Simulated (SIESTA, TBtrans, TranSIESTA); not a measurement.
# Green-function transport: Pt chain with one Ti atom in line (relaxed at zero bias, lead layers held), part 4 of 5

Aim: the current through Pt chain with one Ti atom in line (relaxed at zero bias, lead layers held) as the bias grows, with the potential solved under bias. The current runs along the third cell vector; the first and last atoms are layers of the leads.

SIESTA 5.4.2, TranSIESTA 5.4.2 and TBtrans 5.4.2; LDA, numerical atomic orbitals (DZP), PseudoDojo norm-conserving files converted to PSML; Green functions with half-infinite leads (the session's first sound run).

So far, transmission at the Fermi level: step 5 (T(E) at 0 V, case first run) 1.34; step 7 (bias 0.25 V) 1.33. Also open channels of the lead: step 5 4.00.

## Step 9: Transmission and current under bias, bias 0.5 V

This step: LDA, numerical atomic orbitals (DZP), PseudoDojo norm-conserving files converted to PSML; open system by non-equilibrium Green functions (TBtrans 5.4.2).

TBT.fdf reads:

```
TS.Voltage 0.5 eV
%block TBT.k
  1 0 0 0.0
  0 1 0 0.0
  0 0 1 0.0
%endblock TBT.k
%block TBT.Contour.line
  from -2.0125 eV to 2.0125 eV
  delta 0.025 eV
  method mid-rule
%endblock TBT.Contour.line
TBT.T.Bulk true
TBT.DOS.Gf true
TBT.T.Eig 3
TBT.Elecs.Eta 0.0001 eV
TBT.DOS.A true
TBT.Current.Orb true
%include DEV.fdf
```

Command:

```sh
OMP_NUM_THREADS=1 mpirun -n 4 tbtrans TBT.fdf > main.tbt0.5.out
```

The log of the run:

```text
[set-up: chosen lines alone; mixer, timer, moment and ruler lines and repeats of a warning are left out throughout]
                           *  WELCOME TO TBtrans  *
reinit: Reading from file TBT.fdf
reinit: System Label: DEV
tbt: Number of transport k-points = 1
tbt: Electronic temperature (reference)             =  300.0000 K
tbt: Voltage                                        =    0.5000 Volts
tbt:           >> Electrodes <<
tbt: >> Left
tbt:   Chemical shift                               =    0.250000 eV
tbt:   Electronic temperature                       =  300.000000 K
[...]
tbt:   Chemical shift                               =   -0.250000 eV
tbt:   Electronic temperature                       =  300.000000 K
tbt:   Electrode self-energy imaginary Eta          =  0.1000E-03 eV
ts:              >> TBtrans contour <<
 Left principal cell is perfect!
 Right principal cell is perfect!
Region (5): [A]-device
  [ 5 -- 9 ]
  [ 1 -- 4 ]
  [ 5 -- 7 ]
  [ 10 -- 13 ]
  [ 7 -- 9 ]
Region (3): [TRI] device region
tbt: [memory] sum of electrode and sparse: 1.105 MB
tbt: Estimated file size of DEV.TBT.nc: 4.598 MB
[...]
Currents (ensure entire Fermi function window):
Left -> Right, V [V] / I [A]: 0.500000     V / 0.245504E-04 A
Left -> Right, V [V] / P [W]: 0.500000     V / -.625096E-05 W
```

Run time: 2.4 s. Hardware: 4 MPI ranks of Arm Neoverse V2, shared host; peak memory 0.19 GiB.

One spin; bias 0.5 V. The transmission by energy, zero at the mean Fermi level:

| energy (eV) | transmission |
| --- | --- |
| -2.0000 | 1.11 |
| -1.7500 | 0.729 |
| -1.5000 | 1.10 |
| -1.2500 | 1.15 |
| -1.0000 | 1.14 |
| -0.7500 | 1.17 |
| -0.5000 | 1.22 |
| -0.2500 | 1.28 |
| 0.0000 | 1.32 |
| 0.2500 | 1.18 |
| 0.5000 | 0.842 |
| 0.7500 | 0.843 |
| 1.0000 | 0.862 |
| 1.2500 | 0.880 |
| 1.3750 | 0.923 |
| 1.5000 | 0.879 |
| 1.7500 | 0.897 |
| 2.0000 | 0.910 |

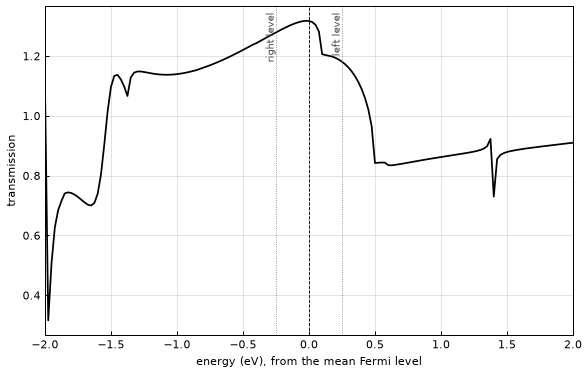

Transmission, plotted against energy.

The current is 49.1 μA for both spins, so I/V is 1.27 G0. TBtrans prints one spin, half of that.

## Step 10: Self-consistent junction under bias, bias 0.75 V

This step: LDA, numerical atomic orbitals (DZP), PseudoDojo norm-conserving files converted to PSML; open system by non-equilibrium Green functions (TranSIESTA 5.4.2).

The bias moves on to 0.75 V from the last converged density.

DEV.fdf reads:

```
SystemLabel DEV
NumberOfAtoms 13
NumberOfSpecies 2
%block ChemicalSpeciesLabel
  1 78 Pt
  2 22 Ti
%endblock ChemicalSpeciesLabel
LatticeConstant 1.0 Ang
%block LatticeVectors
  9.000000 0.000000 0.000000
  0.000000 9.000000 0.000000
  0.000000 0.000000 30.966800
%endblock LatticeVectors
AtomicCoordinatesFormat Ang
%block AtomicCoordinatesAndAtomicSpecies
  4.500000 4.500000 1.200000 1
  4.500000 4.500000 3.600000 1
  4.500000 4.500000 6.000000 1
  4.500000 4.500000 8.400000 1
  4.500000 4.500000 10.782369 1
  4.500000 4.500000 13.320309 1
  4.500000 4.500000 15.483402 2
  4.500000 4.500000 17.646492 1
  4.500000 4.500000 20.184428 1
  4.500000 4.500000 22.566800 1
  4.500000 4.500000 24.966800 1
  4.500000 4.500000 27.366800 1
  4.500000 4.500000 29.766800 1
%endblock AtomicCoordinatesAndAtomicSpecies
XC.Functional LDA
XC.Authors PW92
PAO.BasisSize DZP
PAO.EnergyShift 0.01 Ry
PAO.SplitNorm 0.15
Mesh.Cutoff 300 Ry
ElectronicTemperature 300 K
Spin non-polarized
MaxSCFIterations 120
SCF.MustConverge true
SCF.DM.Tolerance 0.002
SCF.H.Tolerance 0.03 eV
TS.SCF.DM.Tolerance 0.0001
TS.SCF.H.Tolerance 3.675e-04 Ry
SCF.Mixer.Method Pulay
SCF.Mixer.Weight 0.1
SCF.Mixer.History 4
WriteMullikenPop 1
%block kgrid.MonkhorstPack
  1 0 0 0.0
  0 1 0 0.0
  0 0 5 0.0
%endblock kgrid.MonkhorstPack
%block TS.Elecs
  Left
  Right
%endblock TS.Elecs
%block TS.Elec.Left
  HS ELEC.TSHS
  DM-init bulk
  chemical-potential Left
  semi-inf-direction -A3
  electrode-position 1
  bulk true
  Eta 0.0001 eV
  Out-of-core true
  tbt.Out-of-core false
%endblock TS.Elec.Left
%block TS.Elec.Right
  HS ELEC.TSHS
  DM-init bulk
  chemical-potential Right
  semi-inf-direction +A3
  electrode-position end -1
  bulk true
  Eta 0.0001 eV
  Out-of-core true
  tbt.Out-of-core false
%endblock TS.Elec.Right
%block TS.ChemPots
  Left
  Right
%endblock TS.ChemPots
%block TS.ChemPot.Left
  mu V/2
  contour.eq
    begin
      C-Left
      T-Left
    end
%endblock TS.ChemPot.Left
%block TS.Contour.C-Left
  part circle
  from -120.0 eV + V/2 to -10 kT + V/2
  points 40
  method g-legendre
%endblock TS.Contour.C-Left
%block TS.Contour.T-Left
  part tail
  from prev to inf
  points 10
  method g-fermi
%endblock TS.Contour.T-Left
%block TS.ChemPot.Right
  mu -V/2
  contour.eq
    begin
      C-Right
      T-Right
    end
%endblock TS.ChemPot.Right
%block TS.Contour.C-Right
  part circle
  from -120.0 eV - V/2 to -10 kT - V/2
  points 40
  method g-legendre
%endblock TS.Contour.C-Right
%block TS.Contour.T-Right
  part tail
  from prev to inf
  points 10
  method g-fermi
%endblock TS.Contour.T-Right
TS.Elecs.Neglect.Principal true
TS.Contours.Eq.Pole 2.5 eV
%block TS.Contours.nEq
  neq
%endblock TS.Contours.nEq
%block TS.Contour.nEq.neq
  part line
  from -|V|/2 - 5 kT to |V|/2 + 5 kT
  delta 0.02 eV
  method mid-rule
%endblock TS.Contour.nEq.neq
SaveElectrostaticPotential true
DM.UseSaveDM true
SolutionMethod transiesta
TS.Voltage 0.75 eV
TS.SCF.dQ.Converge false
TS.Contours.nEq.Eta 0.005 eV
```

Command:

```sh
OMP_NUM_THREADS=1 mpirun -n 4 siesta DEV.fdf > main.scf0.75.out
```

The log of the run:

```text
[...]
initatomlists: Number of atoms, orbitals, and projectors:     13   247   402
siesta: k-grid: Number of k-points = 3
ts: Voltage                                         =    0.7500 Volts
Attempting to read DM, EDM from TSDE file... Succeeded...
InitMesh: MESH = 96 x 96 x 324 = 2985984
[...]
iscf     Eharris(eV)        E_KS(eV)     FreeEng(eV)     dDmax    Ef(eV) dHmax(eV)
[...]
ts-scf:   15   -54053.525186   -54053.522415   -54053.522415  0.000264 -5.485564  0.006232
ts-q:    83.193    71.240     0.758    71.240     0.777 -0.315E-01
[...]
ts-q:    83.193    71.240     0.758    71.240     0.777 -0.313E-01
ts-scf:   18   -54053.519513   -54053.520177   -54053.520177  0.000052 -5.485564  0.001420
[...]
SCF Convergence by DM+H criterion
max |DM_out - DM_in|         :     0.0000515691
max |H_out - H_in|      (eV) :     0.0014197961
     Q(TS) - Q(dev)          :    -0.0313474255
SCF cycle converged after 18 iterations
Total charge                  [Q]  :    227.96865
Excess charge                [dQ]  : -3.13474E-02
siesta:         Total =  -44218.931945
siesta:         Fermi =      -5.485564
dhscf: Vacuum level (max, mean) =    0.527690   -0.071955 eV
Job completed
```

Elapsed: 11 s, on 4 MPI ranks; peak memory 1.1 GiB.

The potential energy less that at 0 V, bias 0.75 V oscillates, so the rows of the table below give means over windows of 2.5 Å about each position, cut where the curve ends. Its maxima inside the range that stand out by 2 % of the span (Å: eV): 10.4: 0.370, 14.4: 0.133, 17.8: 0.0211, 23.9: -0.310. Its minima: 7.9: 0.300, 12.9: 0.0706, 16.5: -0.0865, 20.6: -0.366.

Electrostatic, mean over the points within 1.5 Å of the atoms' projections. The potential energy less that at 0 V, bias 0.75 V by z; means over each step:

| z (Å) | potential energy less that at 0 V, bias 0.75 V (eV) |
| --- | --- |
| 0.0 | 0.368 |
| 2.5 | 0.347 |
| 5.0 | 0.320 |
| 7.5 | 0.303 |
| 10.0 | 0.332 |
| 12.5 | 0.138 |
| 15.0 | 0.0891 |
| 17.5 | -0.0307 |
| 20.0 | -0.283 |
| 22.5 | -0.321 |
| 25.0 | -0.316 |
| 27.5 | -0.339 |
| 30.0 | -0.364 |

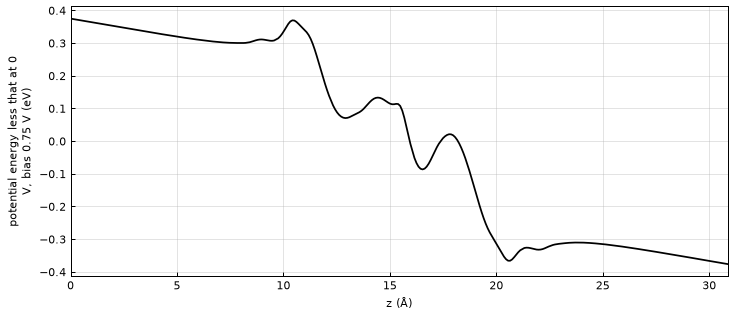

Potential energy less that at 0 V, bias 0.75 V against z.

The open region is not held to a fixed charge; it ends 0.031 electron under neutrality, which can shift levels.

## Step 11: Transmission and current under bias, bias 0.75 V

This step: LDA, numerical atomic orbitals (DZP), PseudoDojo norm-conserving files converted to PSML; open system by non-equilibrium Green functions (TBtrans 5.4.2).

TBT.fdf: that of step 9 with these lines changed.

```diff
@@ -1,2 +1,2 @@
-TS.Voltage 0.5 eV
+TS.Voltage 0.75 eV
 %block TBT.k
```

Command:

```sh
OMP_NUM_THREADS=1 mpirun -n 4 tbtrans TBT.fdf > main.tbt0.75.out
```

The log of the run:

```text
[set-up: chosen lines alone; mixer, timer, moment and ruler lines and repeats of a warning are left out throughout]
                           *  WELCOME TO TBtrans  *
reinit: Reading from file TBT.fdf
reinit: System Label: DEV
tbt: Number of transport k-points = 1
tbt: Electronic temperature (reference)             =  300.0000 K
tbt: Voltage                                        =    0.7500 Volts
tbt:           >> Electrodes <<
tbt: >> Left
tbt:   Chemical shift                               =    0.375000 eV
tbt:   Electronic temperature                       =  300.000000 K
[...]
tbt:   Chemical shift                               =   -0.375000 eV
tbt:   Electronic temperature                       =  300.000000 K
tbt:   Electrode self-energy imaginary Eta          =  0.1000E-03 eV
ts:              >> TBtrans contour <<
 Left principal cell is perfect!
 Right principal cell is perfect!
Region (5): [A]-device
  [ 5 -- 9 ]
  [ 1 -- 4 ]
  [ 5 -- 7 ]
  [ 10 -- 13 ]
  [ 7 -- 9 ]
Region (3): [TRI] device region
tbt: [memory] sum of electrode and sparse: 1.105 MB
tbt: Estimated file size of DEV.TBT.nc: 4.598 MB
[...]
Currents (ensure entire Fermi function window):
Left -> Right, V [V] / I [A]: 0.750000     V / 0.342479E-04 A
Left -> Right, V [V] / P [W]: 0.750000     V / -.134234E-04 W
```

Run time: 2.4 s. Hardware: 4 MPI ranks; peak memory 0.2 GiB.

One spin; bias 0.75 V. Transmission against energy, zero at the mean Fermi level:

| energy (eV) | transmission |
| --- | --- |
| -2.0000 | 1.03 |
| -1.7500 | 0.772 |
| -1.5000 | 0.973 |
| -1.4000 | 1.16 |
| -1.2500 | 1.05 |
| -1.0000 | 1.14 |
| -0.7500 | 1.17 |
| -0.5000 | 1.22 |
| -0.2500 | 1.27 |
| -0.1250 | 1.28 |
| 0.0000 | 1.17 |
| 0.2500 | 1.10 |
| 0.5000 | 0.842 |
| 0.7500 | 0.841 |
| 1.0000 | 0.858 |
| 1.2500 | 0.876 |
| 1.4250 | 0.952 |
| 1.5000 | 0.871 |
| 1.7500 | 0.894 |
| 2.0000 | 0.908 |

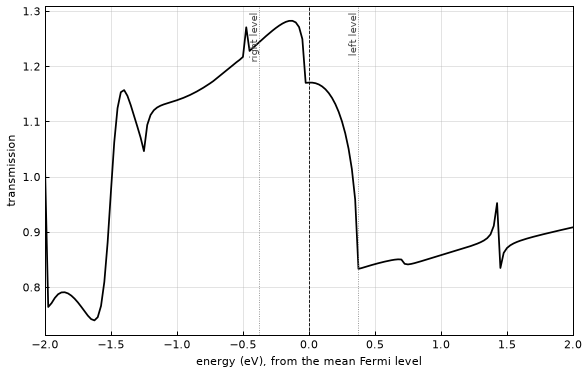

Transmission, plotted against energy.

The current is 68.5 μA for both spins, so I/V is 1.18 G0. TBtrans prints one spin, half of that.

## Step 12: Transmission and current under bias, bias 1 V

The self-consistent run for this step, of the same form as before, is left out; it ended after 38 cycles with 0.031 electron out of balance.

TBT.fdf: that of step 11 with these lines changed.

```diff
@@ -1,2 +1,2 @@
-TS.Voltage 0.75 eV
+TS.Voltage 1.0 eV
 %block TBT.k
```

Command:

```sh
OMP_NUM_THREADS=1 mpirun -n 4 tbtrans TBT.fdf > main.tbt1.out
```

The log of the run:

```text
[set-up: chosen lines alone; mixer, timer, moment and ruler lines and repeats of a warning are left out throughout]
                           *  WELCOME TO TBtrans  *
reinit: Reading from file TBT.fdf
reinit: System Label: DEV
tbt: Number of transport k-points = 1
tbt: Electronic temperature (reference)             =  300.0000 K
tbt: Voltage                                        =    1.0000 Volts
tbt:           >> Electrodes <<
tbt: >> Left
tbt:   Chemical shift                               =    0.500000 eV
tbt:   Electronic temperature                       =  300.000000 K
[...]
tbt:   Chemical shift                               =   -0.500000 eV
tbt:   Electronic temperature                       =  300.000000 K
tbt:   Electrode self-energy imaginary Eta          =  0.1000E-03 eV
ts:              >> TBtrans contour <<
 Left principal cell is perfect!
 Right principal cell is perfect!
Region (5): [A]-device
  [ 5 -- 9 ]
  [ 1 -- 4 ]
  [ 5 -- 7 ]
  [ 10 -- 13 ]
  [ 7 -- 9 ]
Region (3): [TRI] device region
tbt: [memory] sum of electrode and sparse: 1.105 MB
tbt: Estimated file size of DEV.TBT.nc: 4.598 MB
[...]
Currents (ensure entire Fermi function window):
Left -> Right, V [V] / I [A]:  1.00000     V / 0.413110E-04 A
Left -> Right, V [V] / P [W]:  1.00000     V / -.223200E-04 W
```

Elapsed: 2.4 s, on 4 MPI ranks; peak memory 0.2 GiB.

One spin; bias 1 V. The transmission by energy, zero at the mean Fermi level:

| energy (eV) | transmission |
| --- | --- |
| -2.000 | 1.24 |
| -1.800 | 0.840 |
| -1.600 | 0.783 |
| -1.400 | 1.13 |
| -1.350 | 1.18 |
| -1.200 | 1.09 |
| -1.000 | 1.13 |
| -0.800 | 1.16 |
| -0.600 | 1.19 |
| -0.400 | 1.23 |
| -0.275 | 1.24 |
| -0.200 | 1.23 |
| 0.000 | 1.12 |
| 0.200 | 0.992 |
| 0.400 | 0.832 |
| 0.600 | 0.845 |
| 0.800 | 0.854 |
| 1.000 | 0.852 |
| 1.200 | 0.867 |
| 1.400 | 0.888 |
| 1.475 | 0.957 |
| 1.600 | 0.874 |
| 1.800 | 0.892 |
| 2.000 | 0.905 |

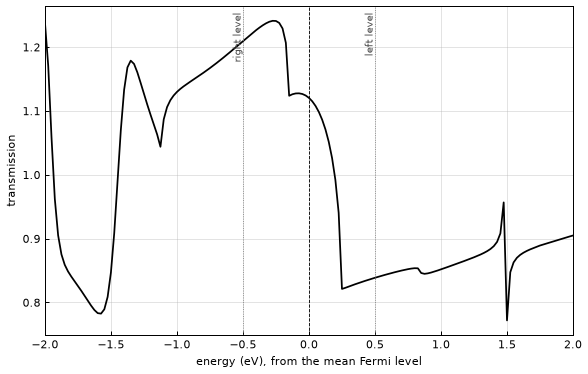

Transmission, plotted against energy.

The current is 82.6 μA for both spins, so I/V is 1.07 G0. TBtrans prints one spin, half of that.

## Step 13: Transmission and current under bias, bias 1.25 V

The self-consistent run for this step, of the same form as before, is left out; it ended after 47 cycles with 0.031 electron out of balance.

TBT.fdf: that of step 12 with these lines changed.

```diff
@@ -1,2 +1,2 @@
-TS.Voltage 1.0 eV
+TS.Voltage 1.25 eV
 %block TBT.k
```

Command:

```sh
OMP_NUM_THREADS=1 mpirun -n 4 tbtrans TBT.fdf > main.tbt1.25.out
```

The log of the run:

```text
[set-up: chosen lines alone; mixer, timer, moment and ruler lines and repeats of a warning are left out throughout]
                           *  WELCOME TO TBtrans  *
reinit: Reading from file TBT.fdf
reinit: System Label: DEV
tbt: Number of transport k-points = 1
tbt: Electronic temperature (reference)             =  300.0000 K
tbt: Voltage                                        =    1.2500 Volts
tbt:           >> Electrodes <<
tbt: >> Left
tbt:   Chemical shift                               =    0.625000 eV
tbt:   Electronic temperature                       =  300.000000 K
[...]
tbt:   Chemical shift                               =   -0.625000 eV
tbt:   Electronic temperature                       =  300.000000 K
tbt:   Electrode self-energy imaginary Eta          =  0.1000E-03 eV
ts:              >> TBtrans contour <<
 Left principal cell is perfect!
 Right principal cell is perfect!
Region (5): [A]-device
  [ 5 -- 9 ]
  [ 1 -- 4 ]
  [ 5 -- 7 ]
  [ 10 -- 13 ]
  [ 7 -- 9 ]
Region (3): [TRI] device region
tbt: [memory] sum of electrode and sparse: 1.105 MB
tbt: Estimated file size of DEV.TBT.nc: 4.598 MB
[...]
Currents (ensure entire Fermi function window):
Left -> Right, V [V] / I [A]:  1.25000     V / 0.482233E-04 A
Left -> Right, V [V] / P [W]:  1.25000     V / -.326861E-04 W
```

It took 2.4 s on 4 MPI ranks; peak memory 0.2 GiB.

One spin; bias 1.25 V. Table of transmission by energy, zero at the mean Fermi level:

| energy (eV) | transmission |
| --- | --- |
| -2.000 | 1.23 |
| -1.800 | 0.907 |
| -1.600 | 0.833 |
| -1.400 | 0.999 |
| -1.300 | 1.20 |
| -1.200 | 1.16 |
| -1.000 | 1.05 |
| -0.800 | 1.15 |
| -0.600 | 1.18 |
| -0.400 | 1.20 |
| -0.200 | 1.08 |
| 0.000 | 1.04 |
| 0.200 | 0.814 |
| 0.400 | 0.828 |
| 0.600 | 0.840 |
| 0.800 | 0.850 |
| 1.000 | 0.848 |
| 1.200 | 0.860 |
| 1.400 | 0.879 |
| 1.525 | 0.928 |
| 1.600 | 0.842 |
| 1.800 | 0.885 |
| 2.000 | 0.900 |

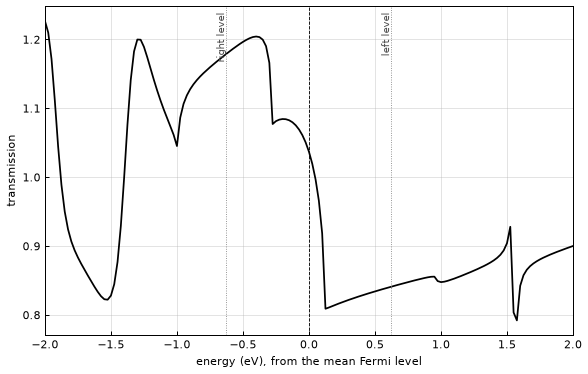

Transmission, plotted against energy.

The current is 96.4 μA for both spins, so I/V is 0.996 G0. TBtrans prints one spin, half of that.

## Step 14: Self-consistent junction under bias, bias 1.5 V

This step: LDA, numerical atomic orbitals (DZP), PseudoDojo norm-conserving files converted to PSML; open system by non-equilibrium Green functions (TranSIESTA 5.4.2).

The bias moves on to 1.5 V from the last converged density.

DEV.fdf: that of step 10 with these lines changed.

```diff
@@ -136,3 +136,3 @@
 SolutionMethod transiesta
-TS.Voltage 0.75 eV
+TS.Voltage 1.5 eV
 TS.SCF.dQ.Converge false
```

Command:

```sh
OMP_NUM_THREADS=1 mpirun -n 4 siesta DEV.fdf > main.scf1.5.out
```

The log of the run:

```text
[...]
initatomlists: Number of atoms, orbitals, and projectors:     13   247   402
siesta: k-grid: Number of k-points = 3
ts: Voltage                                         =    1.5000 Volts
Attempting to read DM, EDM from TSDE file... Succeeded...
InitMesh: MESH = 96 x 96 x 324 = 2985984
[...]
iscf     Eharris(eV)        E_KS(eV)     FreeEng(eV)     dDmax    Ef(eV) dHmax(eV)
[...]
ts-scf:   61   -54052.988317   -54053.043714   -54053.043714  0.005117 -5.485564  0.004743
ts-q:    83.214    71.240     0.739    71.240     0.776 -0.309E-01
[...]
ts-q:    83.213    71.240     0.739    71.240     0.776 -0.314E-01
ts-scf:   64   -54053.046263   -54053.045794   -54053.045794  0.000066 -5.485564  0.002149
[...]
SCF Convergence by DM+H criterion
max |DM_out - DM_in|         :     0.0000662586
max |H_out - H_in|      (eV) :     0.0021491626
     Q(TS) - Q(dev)          :    -0.0313698715
SCF cycle converged after 64 iterations
Total charge                  [Q]  :    227.96863
Excess charge                [dQ]  : -3.13699E-02
siesta:         Total =  -44218.457562
siesta:         Fermi =      -5.485564
dhscf: Vacuum level (max, mean) =    0.902672   -0.055941 eV
Job completed
```

Wall time 32 s (4 MPI ranks); peak memory 1.1 GiB.

The potential energy less that at 0 V, bias 1.5 V oscillates, so the rows of the table below give means over windows of 2 Å about each position, cut where the curve ends. Its maxima inside the range that stand out by 2 % of the span (Å: eV): 10.4: 0.739, 15.4: 0.479, 17.9: 0.118, 24.1: -0.630. Its minima: 8.1: 0.597, 12.7: 0.255, 16.6: -0.164, 20.5: -0.781.

Electrostatic, mean over the points within 1.5 Å of the atoms' projections. Potential energy less that at 0 V, bias 1.5 V against z; means over each step:

| z (Å) | potential energy less that at 0 V, bias 1.5 V (eV) |
| --- | --- |
| 0 | 0.739 |
| 2 | 0.706 |
| 4 | 0.662 |
| 6 | 0.622 |
| 8 | 0.603 |
| 10 | 0.666 |
| 12 | 0.423 |
| 14 | 0.334 |
| 16 | 0.136 |
| 18 | 0.00224 |
| 20 | -0.633 |
| 22 | -0.670 |
| 24 | -0.634 |
| 26 | -0.651 |
| 28 | -0.690 |
| 30 | -0.732 |

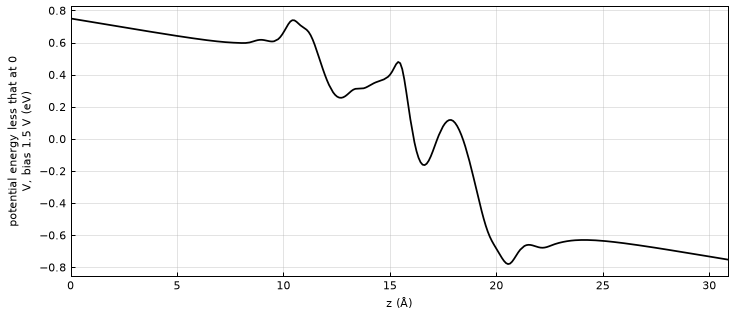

Potential energy less that at 0 V, bias 1.5 V against z.

The open region is not held to a fixed charge; it ends 0.031 electron under neutrality, which can shift levels.

[end of part 4 of 5]

[Logs are printed without paths, hosts, clocks, repeated set-up lines and the standing remarks that a program may print on its own settings, such as how far it seeks lower states.]

[Hosts, paths, dates, database ids (printed as entryN), source tags and the programs' standing remarks are cut or masked in the printed files.]

[The hand estimate by Mott's formula is printed only where it lies within 25 % of the full integral.]
